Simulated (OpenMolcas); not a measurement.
# A workflow on SO2 (sulfur dioxide)

Aim: a single-point energy (UHF/STO-3G), then the energy (CASSCF(4,4)/STO-3G), then a single-point energy (CASPT2(4,4)/STO-3G), then the energy (SC-NEVPT2(4,4)/STO-3G), then the energy (MRCI(4,4)/STO-3G) of SO2 (sulfur dioxide). 

Program for the calculation: OpenMolcas 26.06.

5 further runs of the same task are left out: 4 that didn't finish, 1 set aside as unsound or not needed.

### Step 1. The structure to begin with

SO2: 3 atoms, total charge 0, spin state singlet. SMILES: `O=S=O`. The S2–O3 distance was set to 3.578 Å, away from the relaxed value. At this shape a bond of the SMILES string is far longer than usual.

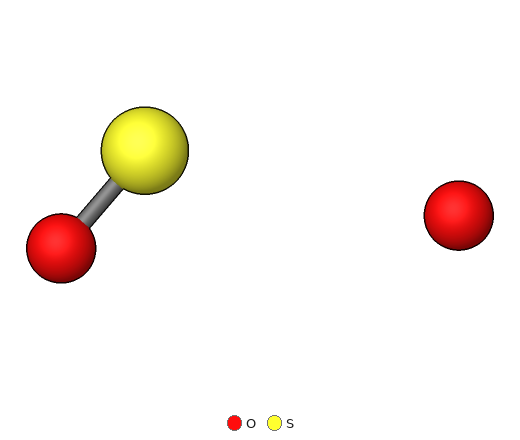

The structure, seen from a chosen angle (oxygen red, sulfur yellow).

### Step 2. A single-point energy at UHF/STO-3G (run 1)

Contents of step1.inp:

```
>>> EXPORT MOLCAS_PRINT=2

&GATEWAY
  BASLIB=$CurrDir
  COORD
  3
  angstrom
  O       -1.627489       2.686888      -0.588405
  S       -0.383549       2.398368       0.057895
  O        0.704900      -1.003280       0.272720
  BASIS=STO-3G
  GROUP=NoSym

&SEWARD

&SCF
  UHF
  SCRAMBLE=0.25
  PRORBITALS=1 1
```

The basis set STO-3G is read from a file made from the Basis Set Exchange's data (not shown).

Command:

```sh
export MOLCAS_MEM=1860
pymolcas step1.inp > step1.log
```

The log of the run:

```text
--- Start Module: gateway ---
[...]
--- Stop Module: gateway /rc=_RC_ALL_IS_WELL_ ---
--- Start Module: seward ---
[...]
      Basis functions           19
--- Stop Module: seward /rc=_RC_ALL_IS_WELL_ ---
--- Start Module: scf ---
[...]
       Convergence after 116 Iterations
[...]
::    Total SCF energy                               -540.7473710127
[...]
      Total spin, S                                     1.0013692989
[...]
      Total electronic charge=   32.000000
      Total            charge=   -0.000000
[...]
      Dipole Moment (debye):
      Origin of the operator (angstrom)=   -0.4224    1.6199   -0.0500
                   X=  6.1327E-01               Y= -1.4693E-01               Z=  3.1814E-01           Total=  7.0633E-01
      Quadrupole Moment (debye*angstrom):
[...]
--- Stop Module: scf /rc=_RC_ALL_IS_WELL_ ---
[...]
```

Wall time 3.6 s (1 thread of Arm Neoverse V2, shared host); peak memory 0.37 GiB.

### Step 3. A single-point energy at CASSCF(4,4)/STO-3G (run 2)

Contents of step2.input:

```
* O2S CASSCF

&gateway
 baslib=$CurrDir
 coord
 3
 angstrom
 O       -1.627489       2.686888      -0.588405
 S       -0.383549       2.398368       0.057895
 O        0.704900      -1.003280       0.272720
 basis=STO-3G
 group=NoSym

&seward

&rasscf
 fileorb=$CurrDir/step1.UnaOrb
 spin=1
 nactel=4 0 0
 inactive=14
 ras2=4
 orblisting=Nothing
```

The basis set STO-3G is read from a file made from the Basis Set Exchange's data (not shown).

Command:

```sh
export MOLCAS_MEM=1860
pymolcas step2.input > step2.log
```

The log of the run:

```text
--- Start Module: gateway ---
[...]
--- Stop Module: gateway /rc=_RC_ALL_IS_WELL_ ---
--- Start Module: seward ---
[...]
      Basis functions           19
--- Stop Module: seward /rc=_RC_ALL_IS_WELL_ ---
--- Start Module: rasscf ---
[...]
      Number of active orbitals                  4
[...]
      Spin quantum number                      0.0
[...]
      Active orbitals                            4
[...]
      Number of CSFs                            20
[...]
      Number of root(s) required                 1
[...]
      Convergence after 14 iterations
[...]
      printout of CI-coefficients larger than  0.05 for root  1
      energy=    -540.745654
      conf/sym  1111     Coeff  Weight
             1  2200  -0.43713 0.19109
             6  2020   0.43600 0.19009
            10  udud   0.43293 0.18743
            14  0202   0.43003 0.18493
            15  uudd  -0.24992 0.06246
            20  0022  -0.42895 0.18400
      Natural orbitals and occupation numbers for root  1
      sym 1:   1.012249   1.001920   0.998080   0.987751
      ************************************************************************************************************************
      *                                                    Final results                                                     *
[...]
::    RASSCF root number  1 Total energy:   -540.74565441
[...]
      Total electronic charge=   32.000000
      Total            charge=   -0.000000
[...]
      Dipole Moment (debye):
      Origin of the operator (angstrom)=   -0.4224    1.6199   -0.0500
                   X=  6.2572E-01               Y= -1.4983E-01               Z=  3.2460E-01           Total=  7.2065E-01
      Quadrupole Moment (debye*angstrom):
[...]
--- Stop Module: rasscf /rc=_RC_ALL_IS_WELL_ ---
[...]
```

Run time: 1.6 s. Hardware: 1 thread of Arm Neoverse V2, shared host; peak memory 0.37 GiB.

### Step 4. A single-point energy at CASPT2(4,4)/STO-3G (run 3)

Contents of step3.inp:

```
* O2S CASPT2
>>> EXPORT MOLCAS_PRINT=2

&GATEWAY
  BasLib=$CurrDir
  Coord
  3
  angstrom
  O       -1.627489       2.686888      -0.588405
  S       -0.383549       2.398368       0.057895
  O        0.704900      -1.003280       0.272720
  Basis=STO-3G
  Group=NoSym

&SEWARD

&RASSCF
  FileOrb=$CurrDir/step2.RasOrb
  Spin=1
  Nactel=4 0 0
  Inactive=14
  Ras2=4
  OrbListing=Nothing

&CASPT2
  Imaginary=0.1
  Frozen=7
```

The basis set STO-3G is read from a file made from the Basis Set Exchange's data (not shown).

Command:

```sh
export MOLCAS_MEM=1860
pymolcas step3.inp > step3.log
```

The log of the run:

```text
--- Start Module: gateway ---

                                              &GATEWAY

                       available to each process: 1.9 GB of memory, 1 thread

 Basis Set     1 Label: O.STO-3G
 Basis set is read from library:.
 basistype.tbl is not found

 Basis Set     2 Label: S.STO-3G
 Basis set is read from library:.
 basistype.tbl is not found

 Basis Set     3 Label: O.STO-3G
 Basis set is read from library:.
 basistype.tbl is not found

++    Symmetry information:
      ---------------------

                    Character Table for C1

                             E
                    a        1  x, y, xy, Rz, z, xz, Ry, yz, Rx, I
--

++    Basis set information:
      ----------------------

      Basis set label: O.STO-3G.........

[... 116 lines left out ...]
      Nuclear repulsion energy =   73.86939609
[... 85 lines left out ...]
      Note: transformation to natural orbitals
[... 4 lines left out ...]
      conf/sym  1111     Coeff  Weight
[... 14 lines left out ...]
++    Final optimization conditions:
[... 16 lines left out ...]
::    RASSCF root number  1 Total energy:   -540.74565442
[... 42 lines left out ...]
      Natural orbitals for root   1 are written to the RASORB.1 file
[... 53 lines left out ...]
      Imaginary shift                            0.10
[... 11 lines left out ...]
++ CASPT2 computation for group   1

********************************************************************************
 Multi-State initialization phase begins for group   1
--------------------------------------------------------------------------------
********************************************************************************
 Compute H0 matrices for state    1
--------------------------------------------------------------------------------
--------------------------------------------------------------------------------
 H0 matrices have been computed.

********************************************************************************
  CASPT2 EQUATION SOLUTION
--------------------------------------------------------------------------------
 Invalid disk address                    -8
 I/O error in DaFile_checkarg
 Unit =                    45

--- Stop Module: caspt2 /rc=-6 ---

.########################.
.# Non-zero return code #.
.########################.

    Timing: Wall=1.32 User=0.97 System=0.34
```

Wall time 1.5 s (1 thread of Arm Neoverse V2, shared host); peak memory 0.37 GiB.

The run ended with an error.

### Step 5. The energy at SC-NEVPT2(4,4)/STO-3G (run 4)

Contents of step4.input:

```
&gateway
  baslib=$CurrDir
  coord
  3
  angstrom
  O       -1.627489       2.686888      -0.588405
  S       -0.383549       2.398368       0.057895
  O        0.704900      -1.003280       0.272720
  basis=STO-3G
  group=NoSym

&seward

&rasscf
  fileorb=$CurrDir/step2.RasOrb
  spin=1
  nactel=4 0 0
  inactive=14
  ras2=4
  orblisting=Nothing

&caspt2
  sc-nevpt2
  frozen=7
```

The basis set STO-3G is read from a file made from the Basis Set Exchange's data (not shown).

Command:

```sh
export MOLCAS_MEM=1860
pymolcas step4.input > step4.log
```

The log of the run:

```text
--- Start Module: gateway ---
[...]
--- Stop Module: gateway /rc=_RC_ALL_IS_WELL_ ---
[...]
      Basis functions           19
[...]
--- Start Module: rasscf ---
[...]
      Number of active orbitals                  4
[...]
      Spin quantum number                      0.0
[...]
      Active orbitals                            4
[...]
      Number of CSFs                            20
[...]
      Number of root(s) required                 1
[...]
      Convergence after  4 iterations
[...]
      printout of CI-coefficients larger than  0.05 for root  1
      energy=    -540.745654
      conf/sym  1111     Coeff  Weight
             1  2200  -0.43713 0.19109
             6  2020   0.43600 0.19009
            10  udud   0.43293 0.18743
            14  0202   0.43003 0.18493
            15  uudd  -0.24992 0.06246
            20  0022  -0.42895 0.18400
      Natural orbitals and occupation numbers for root  1
      sym 1:   1.012251   1.001919   0.998081   0.987749
      ************************************************************************************************************************
      *                                                    Final results                                                     *
[...]
::    RASSCF root number  1 Total energy:   -540.74565442
[...]
      Total electronic charge=   32.000000
      Total            charge=   -0.000000
[...]
      Dipole Moment (debye):
      Origin of the operator (angstrom)=   -0.4224    1.6199   -0.0500
                   X=  6.2572E-01               Y= -1.4983E-01               Z=  3.2460E-01           Total=  7.2065E-01
      Quadrupole Moment (debye*angstrom):
[...]
--- Stop Module: rasscf /rc=_RC_ALL_IS_WELL_ ---
--- Start Module: caspt2 ---
[...]
 ###    WARNING: User changed nr of frozen orbitals.                         ###
 ###############################################################################
[...]
      E2 (Variational):          -0.0614691040
[...]
      E2 (Variational):          -0.0614688670
      Total energy:            -540.8071232827
[...]
      Reference weight:           0.96992
[...]
::    SC-NEVPT2 Root  1     Total energy:   -540.80712328
[...]
--- Stop Module: caspt2 /rc=_RC_ALL_IS_WELL_ ---
[...]
```

Wall time 1.5 s (1 thread of Arm Neoverse V2, shared host); peak memory 0.37 GiB.

### Step 6. A single-point energy at MRCI(4,4)/STO-3G (run 5)

Contents of step5.inp:

```
* O2S MRCI
&GATEWAY
BASLIB=$CurrDir
COORD
3
angstrom
O       -1.627489       2.686888      -0.588405
S       -0.383549       2.398368       0.057895
O        0.704900      -1.003280       0.272720
BASIS=STO-3G
GROUP=NoSym
&SEWARD
&RASSCF
FILEORB=$CurrDir/step2.RasOrb
SPIN=1
NACTEL=4 0 0
INACTIVE=14
RAS2=4
ORBLISTING=Nothing
&MOTRA
LUMORB
FROZEN=7
&GUGA
ELECTRONS=18
SPIN=1
INACTIVE=7
ACTIVE=4
CIALL=1
&MRCI
SDCI
```

The basis set STO-3G is read from a file made from the Basis Set Exchange's data (not shown).

Command:

```sh
export MOLCAS_MEM=1860
pymolcas step5.inp > step5.log
```

The log of the run:

```text
--- Start Module: gateway ---
[...]
--- Stop Module: gateway /rc=_RC_ALL_IS_WELL_ ---
[...]
      Basis functions           19
[...]
      Number of active orbitals                  4
[...]
      Spin quantum number                      0.0
[...]
      Active orbitals                            4
[...]
      Number of CSFs                            20
[...]
      Number of root(s) required                 1
[...]
      Convergence after  4 iterations
[...]
      printout of CI-coefficients larger than  0.05 for root  1
      energy=    -540.745654
      conf/sym  1111     Coeff  Weight
             1  2200  -0.43713 0.19109
             6  2020   0.43600 0.19009
            10  udud   0.43293 0.18743
            14  0202   0.43003 0.18493
            15  uudd  -0.24992 0.06246
            20  0022  -0.42895 0.18400
      Natural orbitals and occupation numbers for root  1
      sym 1:   1.012251   1.001919   0.998081   0.987749
      ************************************************************************************************************************
      *                                                    Final results                                                     *
[...]
::    RASSCF root number  1 Total energy:   -540.74565442
[...]
      Dipole Moment (debye):
      Origin of the operator (angstrom)=   -0.4224    1.6199   -0.0500
                   X=  6.2572E-01               Y= -1.4983E-01               Z=  3.2460E-01           Total=  7.2065E-01
      Quadrupole Moment (debye*angstrom):
[...]
      *** WARNING: Default frozen orbitals is overwritten by user input.
      *** Default values:   7
[...]
--- Start Module: guga ---
[...]
--- Stop Module: guga /rc=_RC_ALL_IS_WELL_ ---
--- Start Module: mrci ---
[...]
       (But an ACPF correction will be computed)
       USE THE DEFAULT ACPF G-VALUE GFAC=  0.11111111111111110
[...]
                      CI ENERGY:  -540.82607177
[...]
                ACPF CORRECTION:    -0.00497851
[...]
      Total electronic charge=   32.000000
      Total            charge=   -0.000000
[...]
     ACPF CORRECTION:     -0.00497851
[...]
  CI State   1     Total energy:   -540.82607177     QDav:     -0.00564451     QACPF:     -0.00497851
[...]
--- Stop Module: mrci /rc=_RC_ALL_IS_WELL_ ---
[...]
```

Wall time 2.9 s (1 thread of Arm Neoverse V2, shared host); peak memory 0.37 GiB.

### Step 7. Outcome

| quantity | value |
| --- | --- |
| run 1, UHF/STO-3G: total energy | -540.74737 Eh |
| run 1, UHF/STO-3G: dipole moment | 0.71 D |
| run 1, UHF/STO-3G: HOMO energy | -7.37 eV |
| run 1, UHF/STO-3G: LUMO energy | 6.89 eV |
| run 1, UHF/STO-3G: HOMO–LUMO gap | 14.25 eV |
| run 1, UHF/STO-3G: ⟨S²⟩ | 2.004 |
| run 2, CASSCF(4,4)/STO-3G: total energy | -540.74565 Eh |
| run 2, CASSCF(4,4)/STO-3G: dipole moment (CASSCF density) | 0.72 D |
| run 4, SC-NEVPT2(4,4)/STO-3G: total energy | -540.80712 Eh |
| run 4, SC-NEVPT2(4,4)/STO-3G: dipole moment (CASSCF density) | 0.72 D |
| run 5, MRCI(4,4)/STO-3G: total energy | -540.82607 Eh |
| run 5, MRCI(4,4)/STO-3G: dipole moment (CASSCF density) | 0.72 D |
| run 3, CASPT2(4,4)/STO-3G | no result (crashed) |

⟨S²⟩ (run 1, UHF/STO-3G) is 2.00 where a pure singlet has 0.00: the reference is spin-contaminated. Mulliken charges (run 4, SC-NEVPT2(4,4)/STO-3G) of the CASSCF density run from -0.27 on O1 to +0.27 on S2. 1 of the 5 runs did not end normally.
